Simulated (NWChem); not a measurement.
# Run report: CH3ClF2Si, single-point calculation (part 1 of 2)

- system: CH3ClF2Si, SMILES C[Si](F)(F)Cl
- method: CCSD(T)/def2-SVP, RHF (NWChem 7.3.0)

The geometry comes from this level: PBE0-D4/def2-TZVP.

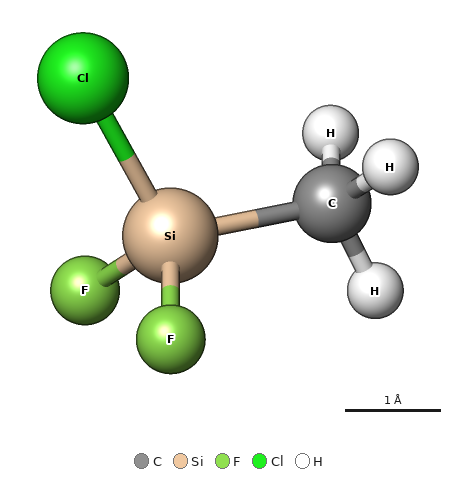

The input geometry (ball-and-stick view, seen at a tilt).

### The input
```
start ch3clf2si
memory 2200 mb
geometry noautosym nocenter noautoz
  C    -0.808500   -0.299000    0.512200
  Si    0.690600    0.151400   -0.439200
  F     1.987000   -0.472300    0.219100
  F     0.616200   -0.415600   -1.914200
  Cl    0.963100    2.158500   -0.560900
  H    -0.917100   -1.385400    0.549800
  H    -0.740200    0.080400    1.533400
  H    -1.698800    0.124800    0.044100
end
basis "ao basis" spherical bse
  * library def2-SVP
end
scf
  nopen 0
  rhf
  thresh 1e-08
  maxiter 80
end
ccsd
  freeze core 13
  maxiter 60
end
task ccsd(t) energy
```

Command:
```bash
nwchem ch3clf2si.nw > ch3clf2si.out
```

### What the program printed
```
Northwest Computational Chemistry Package (NWChem) 7.3.0
             --------------------------------------------------------

           Job information
           ---------------

    nwchem branch   = 7.3.0
    use scalapack   = T
    input           = ch3clf2si.nw
    prefix          = ch3clf2si.
    data base       = ./ch3clf2si.db
    status          = startup
    nproc           =        1

           Memory information
           ------------------

    heap     =     72089594 doubles =      550.0 Mbytes
    stack    =     72089599 doubles =      550.0 Mbytes
    global   =    144179200 doubles =     1100.0 Mbytes (distinct from heap & stack)
    total    =    288358393 doubles =     2200.0 Mbytes
    verify   = yes
    hardfail = no

           Directory information
           ---------------------

  0 permanent = .
  0 scratch   = .

                                NWChem Input Module
                                -------------------

 Scaling coordinates for geometry "geometry" by  1.889725989
 (inverse scale =  0.529177249)

                             Geometry "geometry" -> ""
                             -------------------------

 Output coordinates in angstroms (scale by  1.889725989 to convert to a.u.)

  No.       Tag          Charge          X              Y              Z
 ---- ---------------- ---------- -------------- -------------- --------------
    1 C                    6.0000    -0.80850000    -0.29900000     0.51220000
    2 Si                  14.0000     0.69060000     0.15140000    -0.43920000
    3 F                    9.0000     1.98700000    -0.47230000     0.21910000
    4 F                    9.0000     0.61620000    -0.41560000    -1.91420000
    5 Cl                  17.0000     0.96310000     2.15850000    -0.56090000
    6 H                    1.0000    -0.91710000    -1.38540000     0.54980000
    7 H                    1.0000    -0.74020000     0.08040000     1.53340000
    8 H                    1.0000    -1.69880000     0.12480000     0.04410000

      Atomic Mass
      -----------

      C                 12.000000
      Si                27.976930
      F                 18.998400
      Cl                34.968850
      H                  1.007825

 Effective nuclear repulsion energy (a.u.)     314.8409395092

            Nuclear Dipole moment (a.u.)
            ----------------------------
        X                 Y               Z
 ---------------- ---------------- ----------------
    77.9753855216    52.6266011108   -48.6406020831

            XYZ format geometry
            -------------------
     8
 geometry
 C                    -0.80850000    -0.29900000     0.51220000
 Si                    0.69060000     0.15140000    -0.43920000
 F                     1.98700000    -0.47230000     0.21910000
 F                     0.61620000    -0.41560000    -1.91420000
 Cl                    0.96310000     2.15850000    -0.56090000
 H                    -0.91710000    -1.38540000     0.54980000
 H                    -0.74020000     0.08040000     1.53340000
 H                    -1.69880000     0.12480000     0.04410000

 ==============================================================================
                                internuclear distances
 ------------------------------------------------------------------------------
       center one      |      center two      | atomic units |  angstroms
 ------------------------------------------------------------------------------
    2 Si               |   1 C                |     3.46151  |     1.83175
    3 F                |   2 Si               |     2.98972  |     1.58209
    4 F                |   2 Si               |     2.98950  |     1.58198
    5 Cl               |   2 Si               |     3.83457  |     2.02917
    6 H                |   1 C                |     2.06445  |     1.09246
    7 H                |   1 C                |     2.06271  |     1.09154
    8 H                |   1 C                |     2.06262  |     1.09149
 ------------------------------------------------------------------------------
                         number of included internuclear distances:          7
 ==============================================================================

 ==============================================================================
                                 internuclear angles
 ------------------------------------------------------------------------------
        center 1       |       center 2       |       center 3       |  degrees
 ------------------------------------------------------------------------------
    2 Si               |   1 C                |   6 H                |   110.11
    2 Si               |   1 C                |   7 H                |   110.44
    2 Si               |   1 C                |   8 H                |   110.45
    6 H                |   1 C                |   7 H                |   108.64
    6 H                |   1 C                |   8 H                |   108.65
    7 H                |   1 C                |   8 H                |   108.50
    1 C                |   2 Si               |   3 F                |   110.95
    1 C                |   2 Si               |   4 F                |   110.96
    1 C                |   2 Si               |   5 Cl               |   112.60
    3 F                |   2 Si               |   4 F                |   106.57
    3 F                |   2 Si               |   5 Cl               |   107.75
    4 F                |   2 Si               |   5 Cl               |   107.75
 ------------------------------------------------------------------------------
                            number of included internuclear angles:         12
 ==============================================================================

 Summary of "ao basis" -> "" (spherical)
 ------------------------------------------------------------------------------
       Tag                 Description            Shells   Functions and Types
 ---------------- ------------------------------  ------  ---------------------
 *                          def2-SVP                  on all atoms

                      Basis "ao basis" -> "ao basis" (spherical)
                      -----
  [basis functions not shown]

 Summary of "ao basis" -> "ao basis" (spherical)
 ------------------------------------------------------------------------------
       Tag                 Description            Shells   Functions and Types
 ---------------- ------------------------------  ------  ---------------------
 C                          def2-SVP                 6       14   3s2p1d
 Si                         def2-SVP                 8       18   4s3p1d
 F                          def2-SVP                 6       14   3s2p1d
 Cl                         def2-SVP                 8       18   4s3p1d
 H                          def2-SVP                 3        5   2s1p

                                 NWChem SCF Module
                                 -----------------

  ao basis        = "ao basis"
  functions       =    93
  atoms           =     8
  closed shells   =    29
  open shells     =     0
  charge          =   0.00
  wavefunction    = RHF
  input vectors   = atomic
  output vectors  = ./ch3clf2si.movecs
  use symmetry    = F
  symmetry adapt  = F

 Summary of "ao basis" -> "ao basis" (spherical)
 ------------------------------------------------------------------------------
       Tag                 Description            Shells   Functions and Types
 ---------------- ------------------------------  ------  ---------------------
 C                          def2-SVP                 6       14   3s2p1d
 Si                         def2-SVP                 8       18   4s3p1d
 F                          def2-SVP                 6       14   3s2p1d
 Cl                         def2-SVP                 8       18   4s3p1d
 H                          def2-SVP                 3        5   2s1p

 Forming initial guess at       0.0s

      Superposition of Atomic Density Guess
      -------------------------------------

 Sum of atomic energies:        -985.76973382

      Non-variational initial energy
      ------------------------------

 Total energy =    -987.352612
 1-e energy   =   -1992.533198
 2-e energy   =     690.339647
 HOMO         =      -0.415073
 LUMO         =       0.082561

 Starting SCF solution at       0.2s

 ----------------------------------------------
         Quadratically convergent ROHF

 Convergence threshold     :          1.000E-08
 Maximum no. of iterations :           80
 Final Fock-matrix accuracy:          1.000E-10
 ----------------------------------------------

              iter       energy          gnorm     gmax       time
             ----- ------------------- --------- --------- --------
                 1     -986.6227410268  1.15D+00  2.21D-01      0.5
                 2     -986.6912250401  2.84D-01  6.46D-02      1.3
                 3     -986.6980337566  1.48D-02  3.89D-03      2.1
                 4     -986.6980594579  7.39D-05  1.57D-05      3.7
                 5     -986.6980594587  1.60D-09  3.93D-10      6.6

       Final RHF  results
       ------------------

         Total SCF energy =   -986.698059458727
      One-electron energy =  -1994.403391207702
      Two-electron energy =    692.864392239739
 Nuclear repulsion energy =    314.840939509236

        Time for solution =      6.5s

             Final eigenvalues
             -----------------

              1
    1 -104.8037
    2  -68.8842
    3  -26.3014
    4  -26.3013
    5  -11.2462
    6  -10.5688
    7   -8.0434
    8   -8.0408
    9   -8.0407
   10   -6.2426
   11   -4.3553
   12   -4.3548
   13   -4.3525
   14   -1.5988
   15   -1.5773
   16   -1.1169
   17   -0.9772
   18   -0.7955
   19   -0.7339
   20   -0.7087
   21   -0.7057
   22   -0.6772
   23   -0.6586
   24   -0.6054
   25   -0.5876
   26   -0.5790
   27   -0.5153
   28   -0.4869
   29   -0.4778
   30    0.1588
   31    0.2120
   32    0.2185
   33    0.2387
   34    0.2393
   35    0.2487
   36    0.3298
   37    0.3346
   38    0.5136
   39    0.5629

                       ROHF Final Molecular Orbital Analysis
                       -------------------------------------

 Vector   16  Occ=2.000000D+00  E=-1.116938D+00
              MO Center=  9.2D-01,  1.9D+00, -5.4D-01, r^2= 1.0D+00
   Bfn.  Coefficient  Atom+Function         Bfn.  Coefficient  Atom+Function
  ----- ------------  ---------------      ----- ------------  ---------------
    63      0.674464  5 Cl s                 62     -0.507372  5 Cl s
    64      0.398440  5 Cl s

 Vector   17  Occ=2.000000D+00  E=-9.771904D-01
              MO Center= -7.3D-01, -2.6D-01,  4.6D-01, r^2= 1.4D+00
   Bfn.  Coefficient  Atom+Function         Bfn.  Coefficient  Atom+Function
  ----- ------------  ---------------      ----- ------------  ---------------
     2      0.453900  1 C  s                  1     -0.239347  1 C  s
     3      0.182863  1 C  s                 79      0.176473  6 H  s
    84      0.176294  7 H  s                 89      0.176302  8 H  s
    17      0.164932  2 Si s

 Vector   18  Occ=2.000000D+00  E=-7.954731D-01
              MO Center=  1.1D+00, -2.8D-01, -7.3D-01, r^2= 2.7D+00
   Bfn.  Coefficient  Atom+Function         Bfn.  Coefficient  Atom+Function
  ----- ------------  ---------------      ----- ------------  ---------------
    17      0.403081  2 Si s                 52     -0.353806  4 F  pz
    36      0.291490  3 F  px                16      0.237590  2 Si s
    55      0.227929  4 F  pz                38      0.201895  3 F  pz
    39     -0.186618  3 F  px

 Vector   19  Occ=2.000000D+00  E=-7.338520D-01
              MO Center=  1.3D+00, -4.1D-01, -8.2D-01, r^2= 2.2D+00
   Bfn.  Coefficient  Atom+Function         Bfn.  Coefficient  Atom+Function
  ----- ------------  ---------------      ----- ------------  ---------------
    36      0.360499  3 F  px                52      0.362269  4 F  pz
    39     -0.233325  3 F  px                55     -0.230540  4 F  pz
    37     -0.223930  3 F  py                51      0.212681  4 F  py
    24      0.182618  2 Si pz

 Vector   20  Occ=2.000000D+00  E=-7.087439D-01
              MO Center=  1.2D+00, -2.6D-01, -7.8D-01, r^2= 2.4D+00
   Bfn.  Coefficient  Atom+Function         Bfn.  Coefficient  Atom+Function
  ----- ------------  ---------------      ----- ------------  ---------------
    51      0.316037  4 F  py                37      0.305482  3 F  py
    38      0.292305  3 F  pz                50     -0.264545  4 F  px
    54     -0.219580  4 F  py                40     -0.212252  3 F  py
    41     -0.202824  3 F  pz                53      0.183648  4 F  px

 Vector   21  Occ=2.000000D+00  E=-7.056856D-01
              MO Center=  1.1D+00, -3.4D-01, -7.5D-01, r^2= 2.4D+00
   Bfn.  Coefficient  Atom+Function         Bfn.  Coefficient  Atom+Function
  ----- ------------  ---------------      ----- ------------  ---------------
    50      0.334747  4 F  px                36      0.256700  3 F  px
    38     -0.244014  3 F  pz                37      0.234939  3 F  py
    51      0.232331  4 F  py                53     -0.231214  4 F  px
    39     -0.176355  3 F  px                41      0.168956  3 F  pz
    40     -0.162716  3 F  py                54     -0.160887  4 F  py

 Vector   22  Occ=2.000000D+00  E=-6.771883D-01
              MO Center=  1.3D+00, -4.1D-01, -8.1D-01, r^2= 2.1D+00
   Bfn.  Coefficient  Atom+Function         Bfn.  Coefficient  Atom+Function
  ----- ------------  ---------------      ----- ------------  ---------------
    37      0.351221  3 F  py                51     -0.350241  4 F  py
    40     -0.254112  3 F  py                50     -0.253277  4 F  px
    54      0.253434  4 F  py                36      0.243923  3 F  px
    53      0.183398  4 F  px                39     -0.177153  3 F  px
    38     -0.158123  3 F  pz
```

Timing: the NWChem run behind this (8 atoms in its input) took 92 s of wall time on one thread of AMD EPYC 9R45 (Zen 5). The host was shared, so the time is rough.
